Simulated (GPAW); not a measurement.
**AlBrF: property calculation**

The run: property calculation of AlBrF, multiplicity 2. Method and program: PBE/dzp, UKS, scalar-relativistic datasets (GPAW 26.7.0).

The geometry comes from this level: PBE0-D4/def2-TZVP.

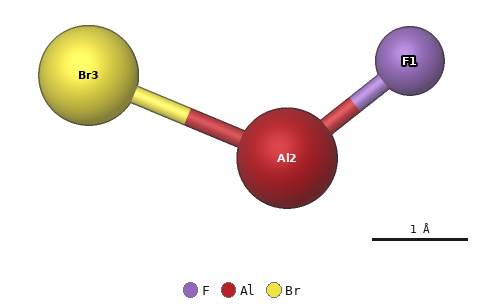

Figure 1. The structure (ball-and-stick view, seen on its broad side; atoms are numbered from 1 in the order of the input). Sticks mark near contacts. Bond lengths as drawn: Al–Br 2.27 Å and Al–F 1.65 Å.

Input file (sp.py):
```python
import numpy as np
from ase.io import read
from ase.units import Debye
from gpaw import GPAW

mol = read('mol.xyz')
mol.center(vacuum=4.5)
mol.set_initial_magnetic_moments([0.333333, 0.333333, 0.333333])

dft = GPAW(mode='lcao',
           h=0.18,
           symmetry='off',
           maxiter=150,
           basis='dzp',
           xc='PBE',
           occupations={'name': 'fermi-dirac', 'width': 0.0, 'fixmagmom': True},
           txt='-')
mol.calc = dft

energy = mol.get_potential_energy()
print(f'Energy                  {energy:.5f} eV')
forces = mol.get_forces()
print('Forces (eV/Ang)')
for symbol, f in zip(mol.symbols, forces):
    print(f'{symbol:2} {f[0]:9.4f} {f[1]:9.4f} {f[2]:9.4f}')
dipole = mol.get_dipole_moment() / Debye
print(f'Dipole = {np.linalg.norm(dipole):.3f} D')
print('Moments:', mol.get_magnetic_moments().round(3))
```

File mol.xyz:
```
3

F     -1.120000     1.016600    -0.510500
Al    -0.440000    -0.468200    -0.288800
Br     1.549000    -0.613200     0.786200
```

Launch command:
```bash
python3 -u sp.py | tee sp.out
```

Log:
```
__  _  _
 | _ |_)|_||  |
 |__||  | ||/\| - 26.7.0

units:  Angstrom and eV
cores:  1
OpenMP: False

Versions:
  Python: 3.12.14
  ASE:    3.29.0
  Numpy:  2.5.5
  Scipy:  1.18.1
  Libxc:  7.0.0

Input parameters:
  mode=LCAO(),
  basis={'default': 'dzp'},
  h=0.18,
  maxiter=150,
  occupations=Occupations(name='fermi-dirac', width=0.0, fixmagmom=True),
  symmetry=Symmetry(point_group=False, time_reversal=False),
  xc=XC(name='PBE')
        .----------------------------.
       /|                            |
      / |                            |
     /  |                            |
    /   |                            |
   /    |                            |
  /     |                            |
 *      |                            |
 |      |                            |
 |      |                            |
 |      |       F     Br             |
 |      |        Al                  |
 |      |                            |
 |      .----------------------------.
 |     /                            /
 |    /                            /
 |   /                            /
 |  /                            /
 | /                            /
 |/                            /
 *----------------------------*

Atoms  # Å, Bohr magnetons
|   | symbol |        x |        y |        z |    initial magnetic moments |
|---|--------|----------|----------|----------|-----------------------------|
| 0 |      F | 4.500000 | 6.129800 | 4.500000 | ( 0.0000,  0.0000,  0.3333) |
| 1 |     Al | 5.180000 | 4.645000 | 4.721700 | ( 0.0000,  0.0000,  0.3333) |
| 2 |     Br | 7.169000 | 4.500000 | 5.796700 | ( 0.0000,  0.0000,  0.3333) |

Unit cell  # Å
| periodic |         x |         y |         z |   lengths |    angles |
|----------|-----------|-----------|-----------|-----------|-----------|
|       no | 11.669000 |  0.000000 |  0.000000 | 11.669000 | 90.000000 |
|       no |  0.000000 | 10.629800 |  0.000000 | 10.629800 | 90.000000 |
|       no |  0.000000 |  0.000000 | 10.296700 | 10.296700 | 90.000000 |

Number of symmetries: 1
Symmetry operations  # r_c * U_cc + t_c -> r_c
|   | kind |            matrix            |
|---|------|------------------------------|
| 0 |  E   |  1, 0, 0,  0, 1, 0,  0, 0, 1 |

BZ-sampling:
  Number of BZ points: 1
  Number of IBZ points: 1

  Monkhorst-Pack size: [1, 1, 1]
  Monkhorst-Pack shift: [0, 0, 0]

K-points  # in reciprocal-cell coordinates
|   |                                coordinates |     weight |
|---|--------------------------------------------|------------|
| 0 | (  0.00000000,   0.00000000,   0.00000000) | 1.00000000 |

basis functions: 39
Spin-components: 2 (collinear spins)
Bands:           12
Projectors:      15
Spin-degeneracy: 1
Datatype:        <class 'float'>

  Storage: CPU
  Wave functions: 7_488 bytes (7_488 per core)

Parallelization:
  kpt:    1
  domain: 1
  band:   1

Density:
  Valence electrons: 17.0
  Components: 2
  Grid points: [64 60 56]
  Charge: 0.0  # |e|

Potential:
  Grid points: [64 60 56]

species:
  F:
    name:    Fluorine
    Z:       9.0
    valence: 7
    core:    2
    charge:  0.0  # [|e|]
    file:    F.PBE.gz
    compensation charges:
      type: gauss
      rc: 0.20  # [Å]
      lmax: 2
    cutoffs:
      filter: 1.14  # [Å]
      core: 0.74  # [Å]
    projectors
    | kind |    occ | energy [eV] | rcut [Å] |
    |------|--------|-------------|----------|
    |   2s |  2.000 |     -29.898 |    0.635 |
    |   2p |  5.000 |     -11.110 |    0.635 |
    |    s |        |      -2.687 |    0.635 |
    |    p |        |      16.102 |    0.635 |
    |    d |        |       0.000 |    0.635 |

    LCAO basis set for F:
      Name: dzp
      File: F.dzp.basis.gz
      Number of radial functions: 5
      Number of spherical harmonics: 13
        l=0, rc=3.8594 Bohr: 2s-sz confined orbital
        l=1, rc=4.8750 Bohr: 2p-sz confined orbital
        l=0, rc=2.0156 Bohr: 2s-dz split-valence wave
        l=1, rc=2.6094 Bohr: 2p-dz split-valence wave
        l=2, rc=4.8750 Bohr: d-type Gaussian polarization
      Number of RI-basis functions 0

  Al:
    name:    Aluminium
    Z:       13.0
    valence: 3
    core:    10
    charge:  0.0  # [|e|]
    file:    Al.PBE.gz
    compensation charges:
      type: gauss
      rc: 0.34  # [Å]
      lmax: 2
    cutoffs:
      filter: 1.91  # [Å]
      core: 2.36  # [Å]
    projectors
    | kind |    occ | energy [eV] | rcut [Å] |
    |------|--------|-------------|----------|
    |   3s |  2.000 |      -7.753 |    1.085 |
    |   3p |  1.000 |      -2.712 |    1.085 |
    |    s |        |      19.459 |    1.085 |
    |    p |        |      24.499 |    1.085 |
    |    d |        |       0.000 |    1.085 |

    LCAO basis set for Al:
      Name: dzp
      File: Al.dzp.basis.gz
      Number of radial functions: 5
      Number of spherical harmonics: 13
        l=0, rc=7.8750 Bohr: 3s-sz confined orbital
        l=1, rc=10.4219 Bohr: 3p-sz confined orbital
        l=0, rc=4.6094 Bohr: 3s-dz split-valence wave
        l=1, rc=6.2812 Bohr: 3p-dz split-valence wave
        l=2, rc=10.4219 Bohr: d-type Gaussian polarization
      Number of RI-basis functions 0

  Br:
    name:    Bromine
    Z:       35.0
    valence: 7
    core:    28
    charge:  0.0  # [|e|]
    file:    Br.PBE.gz
    compensation charges:
      type: gauss
      rc: 0.35  # [Å]
      lmax: 2
    cutoffs:
      filter: 1.98  # [Å]
      core: 2.38  # [Å]
    projectors
    | kind |    occ | energy [eV] | rcut [Å] |
    |------|--------|-------------|----------|
    |   4s |  2.000 |     -20.121 |    1.111 |
    |   4p |  5.000 |      -7.861 |    1.111 |
    |    s |        |       7.091 |    1.111 |
    |    p |        |      19.351 |    1.111 |
    |    d |        |       0.000 |    1.111 |

    LCAO basis set for Br:
      Name: dzp
      File: Br.dzp.basis.gz
      Number of radial functions: 5
      Number of spherical harmonics: 13
        l=0, rc=5.3594 Bohr: 4s-sz confined orbital
        l=1, rc=6.8125 Bohr: 4p-sz confined orbital
        l=0, rc=2.9375 Bohr: 4s-dz split-valence wave
        l=1, rc=3.8906 Bohr: 4p-dz split-valence wave
        l=2, rc=6.8125 Bohr: d-type Gaussian polarization
      Number of RI-basis functions 0

Reference energy: -80219.751779  # eV

eigensolver:
  <gpaw.new.lcao.eigensolver.LCAOEigensolver object at 0x7f32ca3a4800>
density mixing:
  MSR1-Mixer
  Pratt-step length: 0.05
  Maximum mixing coefficient: 0.75
  Old densities: 10
  SVD Regularization: 0.005
  Good broyden scale: 1.0
  Trust region scale: 1.0
  Backstep threshold: 4.0
  History deletion threshold: 6.0
  Fourier metric: weight=20.0, sigma=0.015

occupation numbers:
  Fixed magnetic moment: 1.000
  # Zero width

FastPoissonSolver using
    Stencil: 6*3+1=19 point O(h^6) finite-difference Laplacian
    FFT axes: []
    FST axes: [np.int64(2), np.int64(1), np.int64(0)]

xc functional:
  name: PBE with 2 nearest neighbor stencil
interpolation: tri-quintic # 5. degree polynomial

        .----------------------------.
       /|                            |
      / |                            |
     /  |                            |
    /   |                            |
   /    |                            |
  /     |                            |
 *      |                            |
 |      |                            |
 |      |                            |
 |      |       F     Br             |
 |      |        Al                  |
 |      |                            |
 |      .----------------------------.
 |     /                            /
 |    /                            /
 |   /                            /
 |  /                            /
 | /                            /
 |/                            /
 *----------------------------*

Atoms  # Å, Bohr magnetons
|   | symbol |        x |        y |        z |    initial magnetic moments |
|---|--------|----------|----------|----------|-----------------------------|
| 0 |      F | 4.500000 | 6.129800 | 4.500000 | ( 0.0000,  0.0000,  0.3333) |
| 1 |     Al | 5.180000 | 4.645000 | 4.721700 | ( 0.0000,  0.0000,  0.3333) |
| 2 |     Br | 7.169000 | 4.500000 | 5.796700 | ( 0.0000,  0.0000,  0.3333) |

Unit cell  # Å
| periodic |         x |         y |         z |   lengths |    angles |
|----------|-----------|-----------|-----------|-----------|-----------|
|       no | 11.669000 |  0.000000 |  0.000000 | 11.669000 | 90.000000 |
|       no |  0.000000 | 10.629800 |  0.000000 | 10.629800 | 90.000000 |
|       no |  0.000000 |  0.000000 | 10.296700 | 10.296700 | 90.000000 |

Number of symmetries: 1
Symmetry operations  # r_c * U_cc + t_c -> r_c
|   | kind |            matrix            |
|---|------|------------------------------|
| 0 |  E   |  1, 0, 0,  0, 1, 0,  0, 0, 1 |

BZ-sampling:
  Number of BZ points: 1
  Number of IBZ points: 1

  Monkhorst-Pack size: [1, 1, 1]
  Monkhorst-Pack shift: [0, 0, 0]

K-points  # in reciprocal-cell coordinates
|   |                                coordinates |     weight |
|---|--------------------------------------------|------------|
| 0 | (  0.00000000,   0.00000000,   0.00000000) | 1.00000000 |

basis functions: 39
Spin-components: 2 (collinear spins)
Bands:           12
Projectors:      15
Spin-degeneracy: 1
Datatype:        <class 'float'>

  Storage: CPU
  Wave functions: 7_488 bytes (7_488 per core)

Parallelization:
  kpt:    1
  domain: 1
  band:   1

Density:
  Valence electrons: 17.0
  Components: 2
  Grid points: [64 60 56]
  Charge: 0.0  # |e|

Potential:
  Grid points: [64 60 56]

species:
  F:
    name:    Fluorine
    Z:       9.0
    valence: 7
    core:    2
    charge:  0.0  # [|e|]
    file:    F.PBE.gz
    compensation charges:
      type: gauss
      rc: 0.20  # [Å]
      lmax: 2
    cutoffs:
      filter: 1.14  # [Å]
      core: 0.74  # [Å]
    projectors
    | kind |    occ | energy [eV] | rcut [Å] |
    |------|--------|-------------|----------|
    |   2s |  2.000 |     -29.898 |    0.635 |
    |   2p |  5.000 |     -11.110 |    0.635 |
    |    s |        |      -2.687 |    0.635 |
    |    p |        |      16.102 |    0.635 |
    |    d |        |       0.000 |    0.635 |

    LCAO basis set for F:
      Name: dzp
      File: F.dzp.basis.gz
      Number of radial functions: 5
      Number of spherical harmonics: 13
        l=0, rc=3.8594 Bohr: 2s-sz confined orbital
        l=1, rc=4.8750 Bohr: 2p-sz confined orbital
        l=0, rc=2.0156 Bohr: 2s-dz split-valence wave
        l=1, rc=2.6094 Bohr: 2p-dz split-valence wave
        l=2, rc=4.8750 Bohr: d-type Gaussian polarization
      Number of RI-basis functions 0

  Al:
    name:    Aluminium
    Z:       13.0
    valence: 3
    core:    10
    charge:  0.0  # [|e|]
    file:    Al.PBE.gz
    compensation charges:
      type: gauss
      rc: 0.34  # [Å]
      lmax: 2
    cutoffs:
      filter: 1.91  # [Å]
      core: 2.36  # [Å]
    projectors
    | kind |    occ | energy [eV] | rcut [Å] |
    |------|--------|-------------|----------|
    |   3s |  2.000 |      -7.753 |    1.085 |
    |   3p |  1.000 |      -2.712 |    1.085 |
    |    s |        |      19.459 |    1.085 |
    |    p |        |      24.499 |    1.085 |
    |    d |        |       0.000 |    1.085 |

    LCAO basis set for Al:
      Name: dzp
      File: Al.dzp.basis.gz
      Number of radial functions: 5
      Number of spherical harmonics: 13
        l=0, rc=7.8750 Bohr: 3s-sz confined orbital
        l=1, rc=10.4219 Bohr: 3p-sz confined orbital
        l=0, rc=4.6094 Bohr: 3s-dz split-valence wave
        l=1, rc=6.2812 Bohr: 3p-dz split-valence wave
        l=2, rc=10.4219 Bohr: d-type Gaussian polarization
      Number of RI-basis functions 0

  Br:
    name:    Bromine
    Z:       35.0
    valence: 7
    core:    28
    charge:  0.0  # [|e|]
    file:    Br.PBE.gz
    compensation charges:
      type: gauss
      rc: 0.35  # [Å]
      lmax: 2
    cutoffs:
      filter: 1.98  # [Å]
      core: 2.38  # [Å]
    projectors
    | kind |    occ | energy [eV] | rcut [Å] |
    |------|--------|-------------|----------|
    |   4s |  2.000 |     -20.121 |    1.111 |
    |   4p |  5.000 |      -7.861 |    1.111 |
    |    s |        |       7.091 |    1.111 |
    |    p |        |      19.351 |    1.111 |
    |    d |        |       0.000 |    1.111 |

    LCAO basis set for Br:
      Name: dzp
      File: Br.dzp.basis.gz
      Number of radial functions: 5
      Number of spherical harmonics: 13
        l=0, rc=5.3594 Bohr: 4s-sz confined orbital
        l=1, rc=6.8125 Bohr: 4p-sz confined orbital
        l=0, rc=2.9375 Bohr: 4s-dz split-valence wave
        l=1, rc=3.8906 Bohr: 4p-dz split-valence wave
        l=2, rc=6.8125 Bohr: d-type Gaussian polarization
      Number of RI-basis functions 0

Reference energy: -80219.751779  # eV

eigensolver:
  <gpaw.new.lcao.eigensolver.LCAOEigensolver object at 0x7f32ca369490>
density mixing:
  MSR1-Mixer
  Pratt-step length: 0.05
  Maximum mixing coefficient: 0.75
  Old densities: 10
  SVD Regularization: 0.005
  Good broyden scale: 1.0
  Trust region scale: 1.0
  Backstep threshold: 4.0
  History deletion threshold: 6.0
  Fourier metric: weight=20.0, sigma=0.015

occupation numbers:
  Fixed magnetic moment: 1.000
  # Zero width

FastPoissonSolver using
    Stencil: 6*3+1=19 point O(h^6) finite-difference Laplacian
    FFT axes: []
    FST axes: [np.int64(2), np.int64(1), np.int64(0)]

xc functional:
  name: PBE with 2 nearest neighbor stencil
interpolation: tri-quintic # 5. degree polynomial

Initialization done in: 9.450 s

convergence criteria:
- Maximum [total energy] change in last 3 cyles: 0.0005 eV / valence electron
- Maximum integral of absolute [dens]ity change: 0.0001 electrons / valence electron
- Maximum integral of absolute [eigenst]ate change: 4e-08 eV^2 / valence electron
maximum number of iterations: 150

SCF iterations
|iter     |     time |      energy | eigst |  dens |  magmom |
|---------|----------|-------------|-------|-------|---------|
|iter:   1| 00:00:10 |   -9.963326 |      c|       |  +0.9989|
|iter:   2| 00:00:12 |   -9.786324 |      c| -0.79 |  +0.9989|
|iter:   3| 00:00:14 |   -9.392733 |      c| -0.82 |  +0.9995|
|iter:   4| 00:00:15 |   -9.429320 |      c| -1.23 |  +0.9998|
|iter:   5| 00:00:17 |   -9.448272 |      c| -1.51 |  +1.0000|
|iter:   6| 00:00:19 |   -9.448497 |      c| -2.29 |  +1.0000|
|iter:   7| 00:00:21 |   -9.448558c|      c| -2.66 |  +1.0000|
|iter:   8| 00:00:23 |   -9.448561c|      c| -3.19 |  +1.0000|
|iter:   9| 00:00:25 |   -9.448562c|      c| -3.72 |  +1.0000|
|iter:  10| 00:00:27 |   -9.448562c|      c| -4.42c|  +1.0000|

Converged in 10 steps
SCF loop duration: 17.873 s (1.787 s/step)
Energy contributions relative to reference atoms: (reference = -80219.751779)

Energy contributions:
  Kinetic:          22.938596
  Coulomb:         -19.997452
  Zero:              0.261629
  External:          0.000000
  Xc:              -12.651335
  Entropy:           0.000000
  Spinorbit:         0.000000
  ----------------------------
  Free energy:      -9.448562
  Extrapolated:     -9.448562

dipole moment: (-0.051261, -0.288512, -0.058264)  # |e|*Ang

Total magnetic moment: (0.000000, 0.000000, 0.999991)

Local magnetic moments
|        x |        y |        z |
|----------|----------|----------|
| 0.000000 | 0.000000 | 0.045393 |  # F    0
| 0.000000 | 0.000000 | 0.232465 |  # Al   1
| 0.000000 | 0.000000 | 0.101211 |  # Br   2

Fermi levels: -5.397, -3.862
Eigenvalues  # (at kpt = [0.000, 0.000, 0.000])
| band index |      eig [eV] | occ [0-1] |      eig [eV] | occ [0-1] |
|------------|---------------|-----------|---------------|-----------|
|          0 |       -28.589 |     1.000 |       -28.482 |     1.000 |
|          1 |       -19.736 |     1.000 |       -19.609 |     1.000 |
|          2 |       -11.215 |     1.000 |       -10.985 |     1.000 |
|          3 |        -9.644 |     1.000 |        -9.515 |     1.000 |
|          4 |        -9.562 |     1.000 |        -9.506 |     1.000 |
|          5 |        -9.229 |     1.000 |        -9.006 |     1.000 |
|          6 |        -7.393 |     1.000 |        -7.332 |     1.000 |
|          7 |        -7.286 |     1.000 |        -7.199 |     1.000 |
|          8 |        -5.397 |     1.000 |        -3.862 |     0.000 |
|          9 |        -2.219 |     0.000 |        -1.324 |     0.000 |
|         10 |         0.055 |     0.000 |         0.542 |     0.000 |
|         11 |         0.496 |     0.000 |         1.183 |     0.000 |

Gap: 1.802 eV
Transition (v -> c):
  (s=1, k=0, n=7, [0.00, 0.00, 0.00]) -> (s=0, k=0, n=8, [0.00, 0.00, 0.00])
No difference between direct/indirect transitions
vacuum-level: 0.000  # V
Energy                  -9.44856 eV

Forces  # eV/Ang
|        x |        y |        z |
|----------|----------|----------|
| -0.63305 |  1.13578 | -0.17819 |  # F    0
|  0.17783 | -1.13109 | -0.02178 |  # Al   1
|  0.37720 | -0.03809 |  0.19710 |  # Br   2

Force computation time: 0.279  # s
Forces (eV/Ang)
F    -0.6331    1.1358   -0.1782
Al    0.1778   -1.1311   -0.0218
Br    0.3772   -0.0381    0.1971
Dipole = 1.435 D
Moments: [0.045 0.232 0.101]
```

Key numbers:

| quantity | value |
| --- | --- |
| outcome | converged |
| energy relative to the program's reference atoms | −9.4486 eV |
| basis functions | 39 |
| largest force | 1.312 eV/Å |
| dipole moment | 1.44 D |
| hardware | 1 thread of Intel Xeon @ 2.70GHz, 189 GiB of memory available, shared host |
| wall time | 28 s |
| peak memory | 0.8 GiB |
